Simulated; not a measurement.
# The perfect (3,3) C nanotube

What gap, if any, does the (3,3) C nanotube have, and how does it change with the functional and under strain?

Calculated with an electronic-structure code; DFT PBE, plane waves, PAW; relaxation of a wire's period, in the first sound run; inputs show where later runs differ.

### 1. Starting point

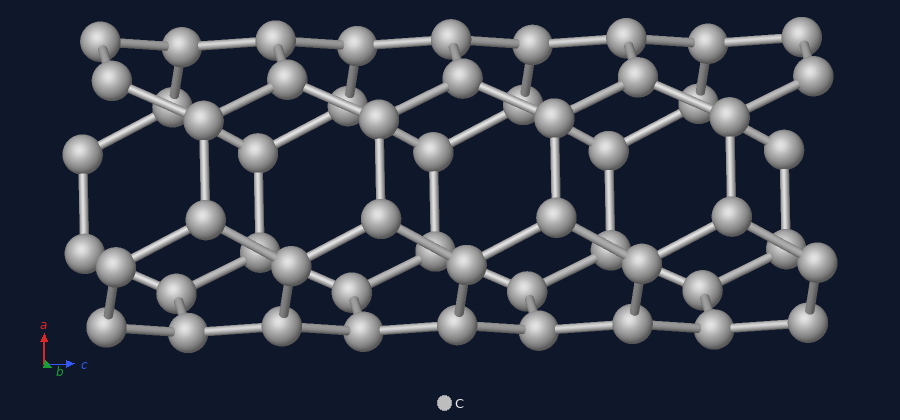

The cell as given, from the side, with the c axis across the page (carbon light grey). 1×1×4 cells are drawn. Some periodic images of atoms are drawn too.

The cell holds 12 atoms: 12 C. Its edges and angles: a = 10.868 Å, b = 10.806 Å, c = 2.460 Å, α = 90.0°, β = 90.0°, γ = 90.0°. Vacuum lies along a and b. The structure's axis is c.

### 2. Relaxing the period

Band widths follow the bond lengths, so the wire is relaxed first. The atoms and the third cell vector are free; the box across stays fixed as vacuum. A Fermi-Dirac smearing is set since the result may be a metal. The pressure printed is a third of the stress's trace over the whole box, vacuum included; only the stress along the axis is relaxed.

Input file input.yaml:

```yaml
crystal:
  lattice:
    - [10.868, 0.0, 0.0]
    - [0.0, 10.806, 0.0]
    - [0.0, 0.0, 2.4595121467]
  atoms:
    - { symbol: C, position: [0.643369038, 0.621000301, 0.0] }
    - { symbol: C, position: [0.687154982, 0.500009175, 0.0] }
    - { symbol: C, position: [0.31284505, 0.500009175, 0.5] }
    - { symbol: C, position: [0.356630994, 0.379018048, 0.5] }
    - { symbol: C, position: [0.467500897, 0.685378334, 0.5] }
    - { symbol: C, position: [0.593577499, 0.663020078, 0.5] }
    - { symbol: C, position: [0.593577499, 0.336998271, 0.5] }
    - { symbol: C, position: [0.675868157, 0.435631141, 0.5] }
    - { symbol: C, position: [0.324131875, 0.564387208, 0.0] }
    - { symbol: C, position: [0.406422533, 0.663020078, 0.0] }
    - { symbol: C, position: [0.406422533, 0.336998271, 0.0] }
    - { symbol: C, position: [0.532499135, 0.314640015, 0.0] }
kpoints:
  mp_grid: { grid: [1, 1, 33] }
scf:
  occupations: { method: fermi_dirac, width: 0.05 }
hamiltonian:
  xc: pbe
relax:
  cell: { fix: [a, b, alpha, beta, gamma] }
  max_steps: 60
```

On the command line:

```sh
$ dft run input.yaml --threads 8 --pin off --max-ram 16384MiB --backend cpu --events-out ev --progress --plain --runs-dir out
```

Numbers of over 12 decimals in the logs are rounded to 6 here.

Log:

```text
Engine: dft, aarch64-unknown-linux-gnu
Pseudopotentials: kind: paw
Pseudopotential: C, paw, valence charge 4, recommended cutoff 420 eV (normal), C.paw
Functional definition: PBE
  parameter kappa = 0.804
  parameter beta = 0.066725
  exchange = pbe_x(kappa = kappa, mu = beta*pi^2/3)
  correlation = pbe_c(beta = beta)
Crystal: 12 atoms, lattice volume = 288.844 Å³
Basis set: ecut = 420 eV, 5637 PW (Γ), exchange–correlation on 150×150×36 points (8 copies of the dense FFT grid, shifted against one another)
Bands: 36, of which v1, the nominal top of the filled ones, is band 24 counted from 1 (23 counted from 0)
Symmetry: 4 space group operations
Space group: P21/m (ITA 11), of the structure as read, at distance tolerance 6.6e-5 Å
k-points: 17 of 33
Non-local potential: C, projectors of the file, l = 0: 2, l = 1: 2, l = 2: 1
PAW form: soft (Blöchl's): semilocal exchange-correlation on the pseudo side does not see the compensation charge
PAW one-centre angular grid: C, 110 points (default); XC on 64 Gauss nodes
Initial density: superposition of atomic densities (neutral atoms: chi_scale 0, normalization atom), corrected by the library's trained network
Initial wavefunctions: pseudopotential atomic-orbital guess
Functional: x = pbe(κ = 0.804, μ = 0.219515), c = pbe(β = 0.066725)
SCF iter   1: F=—  HF=-3005.117224 eV  |F-HF|=—  |Δ(HF+E_count)|=         —  Δρ=6.24e-3  dr2=6.55e-2  ethr=1.77e-3  ⟨swp⟩=12.7  Hψ=4230  notcnv=0  defer=43
preconditioner: auto → LDOS  [insulator: Δε(μ)=0.149 eV  Ē_g=14.057 eV  σ=0.050 eV  W_gap=0.63  n_scr=36 (ndim 8)  ℏωp=15.1 eV  f_vac=0.617  D(μ)=0.79/eV (n_scr^D=4)  ε∞_Penn≈2.2  β→1.0]
SCF iter   2: F=—  HF=-3005.124066 eV  |F-HF|=—  |Δ(HF+E_count)|=   6.84e-3  Δρ=1.54e-3  dr2=8.16e-3  ethr=1.36e-4  ⟨swp⟩=3.6  Hψ=1383  notcnv=0  defer=69
SCF iter   3: F=—  HF=-3005.121275 eV  |F-HF|=—  |Δ(HF+E_count)|=   2.79e-3  Δρ=3.77e-4  dr2=1.15e-3  ethr=1.70e-5  ⟨swp⟩=2.0  Hψ=1036  notcnv=0  defer=69
SCF iter   4: F=—  HF=-3005.121025 eV  |F-HF|=—  |Δ(HF+E_count)|=   2.50e-4  Δρ=1.25e-4  dr2=1.21e-4  ethr=2.39e-6  ⟨swp⟩=2.0  Hψ=918  notcnv=0  defer=69
SCF iter   5: F=—  HF=-3005.120995 eV  |F-HF|=—  |Δ(HF+E_count)|=   3.03e-5  Δρ=2.85e-5  dr2=4.76e-6  ethr=2.53e-7  ⟨swp⟩=2.1  Hψ=887  notcnv=0  defer=69
SCF iter   6: F=—  HF=-3005.120788 eV  |F-HF|=—  |Δ(HF+E_count)|=   2.06e-4  Δρ=8.36e-6  dr2=5.82e-7  ethr=9.91e-9  ⟨swp⟩=2.1  Hψ=984  notcnv=0  defer=69
SCF iter   7: F=-3005.120788 eV  HF=-3005.120788 eV  |F-HF|=1.06e-8  |Δ(HF+E_count)|=   9.09e-8  Δρ=1.69e-6  dr2=1.69e-8  ethr=2.08e-10  ⟨swp⟩=5.0  Hψ=2186  notcnv=0
SCF 1 converged in 7 iterations: F = -3005.120788 eV  dr2 = 1.69e-8
  greatest PAW one-centre occupation: 0.679 electrons in one spin orbital (limit 2), on the C atom at site 3 (counted from 0), in its partial waves of l = 0
relax step   1: F+E_penalty+E_count = -3005.12078838 eV  Δ(F+E_penalty+E_count) = +0.000e0 eV  max|allowed force component| = 1.030e0 eV/Å  Δτ_max = 0.0000 Å  P = +5.740 GPa  Ω = 288.844 Å³  fix = [a, b, alpha, beta, gamma]  reactions: a +6.817, b +6.801 GPa; gamma -0.012 GPa/rad  (7 SCF iters, dr2 threshold 1.00e-7 eV, accepted)
Crystal: 12 atoms, lattice volume = 288.884 Å³
Initial density: handed on by an earlier stage of this run
Initial wavefunctions: those handed on with the density
iter 1 solved again at ethr=7.46e-4 eV; its pass at ethr=3.10e-3 eV (dr2=3.58e-1 eV) is discarded
SCF iter   1: F=—  HF=-3005.594218 eV  |F-HF|=—  |Δ(HF+E_count)|=         —  Δρ=1.14e-2  dr2=3.44e-1  ethr=7.46e-4  ⟨swp⟩=2.5  Hψ=2835  notcnv=0
preconditioner: auto → LDOS  [insulator: Δε(μ)=0.160 eV  Ē_g=13.712 eV  σ=0.050 eV  W_gap=0.66  n_scr=36 (ndim 8)  ℏωp=15.1 eV  f_vac=0.599  D(μ)=0.72/eV (n_scr^D=4)  ε∞_Penn≈2.2  β→1.0]
SCF iter   2: F=—  HF=-3005.638402 eV  |F-HF|=—  |Δ(HF+E_count)|=   4.42e-2  Δρ=7.25e-3  dr2=4.67e-1  ethr=7.16e-4  ⟨swp⟩=4.9  Hψ=2032  notcnv=0  defer=19
SCF iter   3: F=—  HF=-3005.496549 eV  |F-HF|=—  |Δ(HF+E_count)|=   1.42e-1  Δρ=9.31e-4  dr2=1.46e-3  ethr=7.16e-4  ⟨swp⟩=3.3  Hψ=1147  notcnv=0  defer=27
SCF iter   4: F=—  HF=-3005.495986 eV  |F-HF|=—  |Δ(HF+E_count)|=   5.62e-4  Δρ=1.09e-4  dr2=2.90e-5  ethr=3.04e-6  ⟨swp⟩=2.3  Hψ=1208  notcnv=0  defer=42
SCF iter   5: F=—  HF=-3005.495899 eV  |F-HF|=—  |Δ(HF+E_count)|=   8.74e-5  Δρ=1.74e-5  dr2=8.83e-7  ethr=2.50e-9  ⟨swp⟩=3.9  Hψ=2634  notcnv=0
SCF iter   6: F=-3005.495899 eV  HF=-3005.495899 eV  |F-HF|=3.49e-7  |Δ(HF+E_count)|=   1.19e-7  Δρ=1.10e-5  dr2=4.39e-7  ethr=1.84e-9  ⟨swp⟩=2.8  Hψ=2167  notcnv=0
SCF 2 converged in 6 iterations: F = -3005.495899 eV  dr2 = 4.39e-7
  greatest PAW one-centre occupation: 0.670 electrons in one spin orbital (limit 2), on the C atom at site 10 (counted from 0), in its partial waves of l = 0
relax step   2: F+E_penalty+E_count = -3005.49589860 eV  Δ(F+E_penalty+E_count) = -3.751e-1 eV  max|allowed force component| = 4.769e-1 eV/Å  Δτ_max = 0.0505 Å  P = +1.840 GPa  Ω = 288.884 Å³  energy of the carried Pulay correction = -5.018e-5 eV  fix = [a, b, alpha, beta, gamma]  reactions: a +2.075, b +2.053 GPa; gamma -0.011 GPa/rad  (6 SCF iters, dr2 threshold 1.20e-6 eV, accepted)
Crystal: 12 atoms, lattice volume = 289.574 Å³
Basis set: ecut = 420 eV, 5661 PW (Γ), exchange–correlation on 150×150×36 points (8 copies of the dense FFT grid, shifted against one another)
iter 1 solved again at ethr=1.21e-4 eV; its pass at ethr=3.10e-3 eV (dr2=5.79e-2 eV) is discarded
SCF iter   1: F=—  HF=-3005.556724 eV  |F-HF|=—  |Δ(HF+E_count)|=         —  Δρ=4.53e-3  dr2=5.66e-2  ethr=1.21e-4  ⟨swp⟩=2.6  Hψ=2535  notcnv=0
preconditioner: auto → Resta (q_TF=auto, 2.022 Å⁻¹)  ε∞=2.2  [insulator: Δε(μ)=0.289 eV  Ē_g=13.672 eV  σ=0.050 eV  W_gap=0.89  n_scr=36 (ndim 8)  ℏωp=15.1 eV  f_vac=0.596  D(μ)=0.37/eV (n_scr^D=0)  ε∞_Penn≈2.2  vacuum switching on, ρ_ref=1.4e-2 e/Å³]
SCF iter   2: F=—  HF=-3005.540773 eV  |F-HF|=—  |Δ(HF+E_count)|=   1.60e-2  Δρ=1.64e-3  dr2=3.74e-3  ethr=1.18e-4  ⟨swp⟩=2.1  Hψ=1053  notcnv=0
SCF iter   3: F=—  HF=-3005.540028 eV  |F-HF|=—  |Δ(HF+E_count)|=   7.46e-4  Δρ=5.27e-4  dr2=4.63e-4  ethr=7.80e-6  ⟨swp⟩=2.5  Hψ=1035  notcnv=0
SCF iter   4: F=—  HF=-3005.539907 eV  |F-HF|=—  |Δ(HF+E_count)|=   1.21e-4  Δρ=8.28e-5  dr2=4.44e-5  ethr=9.64e-7  ⟨swp⟩=2.4  Hψ=896  notcnv=0
SCF iter   5: F=—  HF=-3005.539901 eV  |F-HF|=—  |Δ(HF+E_count)|=   5.37e-6  Δρ=3.45e-5  dr2=4.41e-6  ethr=9.24e-8  ⟨swp⟩=2.2  Hψ=930  notcnv=0
SCF iter   6: F=-3005.539904 eV  HF=-3005.539903 eV  |F-HF|=1.26e-7  |Δ(HF+E_count)|=   2.05e-6  Δρ=9.95e-6  dr2=2.31e-7  ethr=2.50e-9  ⟨swp⟩=4.6  Hψ=1983  notcnv=0
SCF 3 converged in 6 iterations: F = -3005.539904 eV  dr2 = 2.31e-7
  greatest PAW one-centre occupation: 0.667 electrons in one spin orbital (limit 2), on the C atom at site 2 (counted from 0), in its partial waves of l = 0
relax step   3: F+E_penalty+E_count = -3005.53990360 eV  Δ(F+E_penalty+E_count) = -4.400e-2 eV  max|allowed force component| = 1.823e-1 eV/Å  Δτ_max = 0.0194 Å  P = +0.138 GPa  Ω = 289.574 Å³  energy of the carried Pulay correction = -9.094e-4 eV  fix = [a, b, alpha, beta, gamma]  reactions: a +0.195, b +0.171 GPa; gamma -0.008 GPa/rad  (6 SCF iters, dr2 threshold 1.20e-6 eV, accepted)
[...]
relax step   4: F+E_penalty+E_count = -3005.54198316 eV  Δ(F+E_penalty+E_count) = -2.080e-3 eV  max|allowed force component| = 8.865e-3 eV/Å  Δτ_max = 0.0027 Å  P = -0.038 GPa  Ω = 289.737 Å³  energy of the carried Pulay correction = -1.113e-3 eV  fix = [a, b, alpha, beta, gamma]  reactions: a -0.004, b -0.029 GPa; gamma -0.009 GPa/rad  (4 SCF iters, dr2 threshold 1.20e-6 eV, accepted)
[...]
relax step   5: F+E_penalty+E_count = -3005.54209381 eV  Δ(F+E_penalty+E_count) = -1.106e-4 eV  max|allowed force component| = 1.105e-3 eV/Å  Δτ_max = 0.0004 Å  P = -0.009 GPa  Ω = 289.663 Å³  energy of the carried Pulay correction = -1.020e-3 eV  fix = [a, b, alpha, beta, gamma]  reactions: a -0.012, b -0.034 GPa; gamma -0.010 GPa/rad  (5 SCF iters, dr2 threshold 1.61e-8 eV, accepted)
Initial wavefunctions: pseudopotential atomic-orbital guess (no wavefunctions were taken with the density)
iter 1 solved again at ethr=7.29e-7 eV; its pass at ethr=3.10e-3 eV (dr2=3.50e-4 eV) is discarded
SCF iter   1: F=—  HF=-3005.543204 eV  |F-HF|=—  |Δ(HF+E_count)|=         —  Δρ=1.43e-5  dr2=8.47e-8  ethr=7.29e-7  ⟨swp⟩=6.2  Hψ=5738  notcnv=0  defer=2
eigensolver tolerance schedule: the retry pair's looser diagonalisation over-reported the residual by 4133.19 of it (diagonalisation noise at 35.25 of the residual, at the tolerance the schedule requests for it); recorded, not acted on — ethr = c·dr2/N_el stays at c = 1.0e-1
preconditioner: auto → Resta (q_TF=auto, 2.022 Å⁻¹)  ε∞=2.2  [insulator: Δε(μ)=0.295 eV  Ē_g=13.726 eV  σ=0.050 eV  W_gap=0.90  n_scr=36 (ndim 8)  ℏωp=15.1 eV  f_vac=0.596  D(μ)=0.34/eV (n_scr^D=0)  ε∞_Penn≈2.2  vacuum switching on, ρ_ref=1.4e-2 e/Å³]
SCF iter   2: F=—  HF=-3005.543135 eV  |F-HF|=—  |Δ(HF+E_count)|=   6.99e-5  Δρ=7.21e-6  dr2=2.06e-8  ethr=1.76e-10  ⟨swp⟩=3.5  Hψ=1444  notcnv=0  defer=1
SCF iter   3: F=—  HF=-3005.543138 eV  |F-HF|=—  |Δ(HF+E_count)|=   3.46e-6  Δρ=2.60e-6  dr2=8.47e-9  ethr=4.30e-11  ⟨swp⟩=3.5  Hψ=1189  notcnv=0  defer=1
SCF iter   4: F=—  HF=-3005.543138 eV  |F-HF|=—  |Δ(HF+E_count)|=   3.94e-7  Δρ=4.27e-7  dr2=5.56e-10  ethr=1.76e-11  ⟨swp⟩=2.4  Hψ=956  notcnv=0  defer=1
SCF iter   5: F=-3005.543138 eV  HF=-3005.543138 eV  |F-HF|=7.09e-11  |Δ(HF+E_count)|=   2.12e-9  Δρ=1.34e-7  dr2=2.97e-11  ethr=1.00e-12  ⟨swp⟩=5.0  Hψ=2178  notcnv=0
SCF 6 converged in 5 iterations: F = -3005.543138 eV  dr2 = 2.97e-11
relax step   6: F+E_penalty+E_count = -3005.54313847 eV  Δ(F+E_penalty+E_count) = -1.045e-3 eV  max|allowed force component| = 1.072e-3 eV/Å  Δτ_max = 0.0000 Å  P = -0.000 GPa  Ω = 289.663 Å³  fix = [a, b, alpha, beta, gamma]  reactions: a +0.002, b -0.023 GPa; gamma -0.008 GPa/rad  stress off target by 2.07e-2 GPa on what of the cell is left free  SCF on the basis re-selected at this cell (its energy is not comparable with the rows above)  (5 SCF iters)
basis re-selected at this cell: Δ(F+E_penalty+E_count) = -1.045e-3 eV, ΔP = +0.008 GPa vs the last step (what re-selecting the basis moved, of the pressure what is left beyond the Pulay correction that the steps carried, after the strain that the cell walked since its last selection, with what the two solves' SCF thresholds leave and, on support functions, any second-order correction that the steps lacked; it is no m [...]
SCF converged after 5 iterations
Free energy (F): -3005.543138 eV
Harris-Foulkes:  -3005.543138 eV  (|F-HF|=7.09e-11)
Internal energy: -3005.539400 eV  (E = F + TS)
E sigma→0 (E₀):  -3005.541269 eV
Entropy (-TS):   -0.003739 eV (-0.312 meV/atom)
Fermi energy:    -0.001003 eV
--- Per-component energies (eV) ---
  E_band       = -450.309528
  E_kinetic    = 1085.987874
  E_local      = -9903.665924  (includes V_loc(G=0)·N_el)
  E_nonlocal   = 326.383745
  E_hartree    = 4415.622274
  E_xc         = -573.292095
  E_vxc        = -709.631108  (∫ρ·V_xc dr)
  E_paw        = -1191.314146  (= ΣΔE_a)
  E_vpaw       = -80.628687  (= ΣTr[D̂ρ^β])
  E_aug_tail   = 0.000090  (compensation charges beyond the density's cutoff)
  E_ewald      = 2834.738782
  E_smearing   = -0.003739  (= −TS)
  E_closure    = -0.000000  (closes the sum)
  Σ components = -3005.543138   (vs F -3005.543138, Δ=0.00e0)
--- Forces (eV/Å), atoms counted from 1 ---
  atom   1  C     -0.00005364    -0.00047150     0.00000000
  atom   2  C     -0.00048104     0.00079729     0.00000000
  atom   3  C      0.00048104    -0.00079729     0.00000000
  atom   4  C      0.00005364     0.00047150     0.00000000
  atom   5  C      0.00070224    -0.00073220     0.00000000
  atom   6  C     -0.00053920     0.00026270     0.00000000
  atom   7  C      0.00053241     0.00006506     0.00000000
  atom   8  C     -0.00107165    -0.00042810     0.00000000
  atom   9  C      0.00107165     0.00042810     0.00000000
  atom  10  C     -0.00053241    -0.00006506     0.00000000
  atom  11  C      0.00053920    -0.00026270     0.00000000
  atom  12  C     -0.00070224     0.00073220     0.00000000
  max |Σ_I F_I| component: 1.08e-19 eV/Å
--- Stress (GPa, compression-positive) ---
        0.001891       0.007869       0.000000
        0.007868      -0.022796       0.000000
        0.000000       0.000000       0.020749
  P = ⅓ Tr σ = -0.0001 GPa (-0.001 kbar)
--- Relaxed structure (5 steps of the walk, 5 accepted, 1 SCFs on fresh bases) ---
  F+E_penalty+E_count = -3005.54313847 eV   max|allowed force component| = 1.072e-3 eV/Å   (the final SCF, on the basis selected at the relaxed cell)
  cell:  # Å, volume = 289.6627 Å³
    - [10.868, 0, 0.0]
    - [0, 10.806, 0.0]
    - [0.0, 0.0, 2.466482]
  atoms:
    - { symbol: C, position: [0.648270, 0.625322, 0.0] }
    - { symbol: C, position: [0.693514, 0.500081, 0.0] }
    - { symbol: C, position: [0.306486, 0.499919, 0.500000] }
    - { symbol: C, position: [0.351730, 0.374678, 0.500000] }
    - { symbol: C, position: [0.466301, 0.691757, 0.500000] }
    - { symbol: C, position: [0.596809, 0.668744, 0.500000] }
    - { symbol: C, position: [0.596794, 0.331411, 0.500000] }
    - { symbol: C, position: [0.681871, 0.433552, 0.500000] }
    - { symbol: C, position: [0.318129, 0.566448, 0.0] }
    - { symbol: C, position: [0.403206, 0.668589, 0.0] }
    - { symbol: C, position: [0.403191, 0.331256, 0.0] }
    - { symbol: C, position: [0.533699, 0.308243, 0.0] }
```

Elapsed: 8.1 s, on 8 threads of Arm Neoverse V2, shared host; peak memory 0.9 GiB.

The steps of the relaxation:

| step | energy less that of the first step (eV) | largest force component (eV/Å) | pressure (GPa) | volume (Å³) |
| --- | --- | --- | --- | --- |
| 1 | 0.0000 | 1.0299 | 5.74 | 288.84 |
| 2 | -0.3751 | 0.4769 | 1.84 | 288.88 |
| 3 | -0.4191 | 0.1823 | 0.14 | 289.57 |
| 4 | -0.4212 | 0.0089 | -0.04 | 289.74 |
| 5 | -0.4213 | 0.0011 | -0.01 | 289.66 |
| 6* | -0.4223 | 0.0011 | 0.00 | 289.66 |

Relaxation steps marked * repeat the geometry before them on a plane-wave basis chosen anew for their cell, so energy and pressure can jump there.

The run keeps the 4 symmetry operations that it works with, so distortions that break them were not tested.

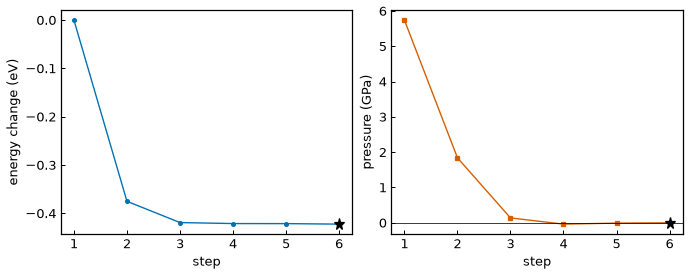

Energy and pressure along the relaxation. Stars mark steps on a basis chosen anew.

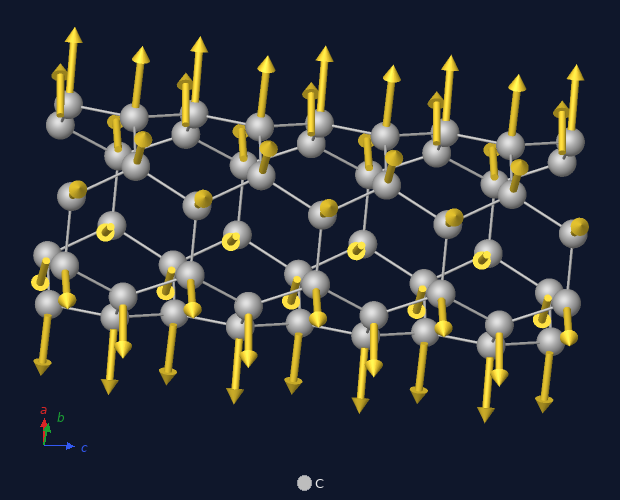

Displacements in the relaxation, exaggerated, measured against the changing cell; the longest in the cell stands for 0.07 Å. 1×1×4 cells are drawn. Some periodic images of atoms are drawn too.

| cell as run | before | after | change |
| --- | --- | --- | --- |
| c (Å) | 2.460 | 2.466 | +0.3 % |

The atoms that moved most (Å, along periodic axes as changes of fractional coordinates times the final cell, across vacuum about the mean position):

| atom | dx | dy | dz | length |
| --- | --- | --- | --- | --- |
| C6 | 0.035 | 0.062 | 0.000 | 0.071 |
| C11 | -0.035 | -0.062 | 0.000 | 0.071 |
| C1 | 0.053 | 0.047 | 0.000 | 0.071 |
| C4 | -0.053 | -0.047 | 0.000 | 0.071 |
| C5 | -0.013 | 0.069 | 0.000 | 0.070 |
| C12 | 0.013 | -0.069 | 0.000 | 0.070 |
| C10 | -0.035 | 0.060 | 0.000 | 0.070 |
| C7 | 0.035 | -0.060 | 0.000 | 0.070 |

The relaxed structure:

```cif
data_structure
_symmetry_space_group_name_H-M 'P 1'
_symmetry_Int_Tables_number 1
_cell_length_a 10.8680
_cell_length_b 10.8060
_cell_length_c 2.4665
_cell_angle_alpha 90.000
_cell_angle_beta 90.000
_cell_angle_gamma 90.000
_cell_volume 289.66
loop_
_atom_site_label
_atom_site_type_symbol
_atom_site_fract_x
_atom_site_fract_y
_atom_site_fract_z
_atom_site_occupancy
C1 C 0.64827 0.62532 0.00000 1
C2 C 0.69351 0.50008 0.00000 1
C3 C 0.30649 0.49992 0.50000 1
C4 C 0.35173 0.37468 0.50000 1
C5 C 0.46630 0.69176 0.50000 1
C6 C 0.59681 0.66874 0.50000 1
C7 C 0.59679 0.33141 0.50000 1
C8 C 0.68187 0.43355 0.50000 1
C9 C 0.31813 0.56645 0.00000 1
C10 C 0.40321 0.66859 0.00000 1
C11 C 0.40319 0.33126 0.00000 1
C12 C 0.53370 0.30824 0.00000 1
```

This step gave:

```
energy at zero smearing    : -3005.5413 eV
cell length along the wire : 2.466 Å
```

The cell's length comes to 2.466 Å with spin left out.

(Part 1 of 3 ends here.)

[Logs are printed without paths, hosts, clocks, repeated set-up lines and the standing remarks that a program may print on its own settings, such as how far it seeks lower states.]

[Hosts, paths, dates, database ids (printed as entryN), source tags and the programs' standing remarks are cut or masked in the printed files.]
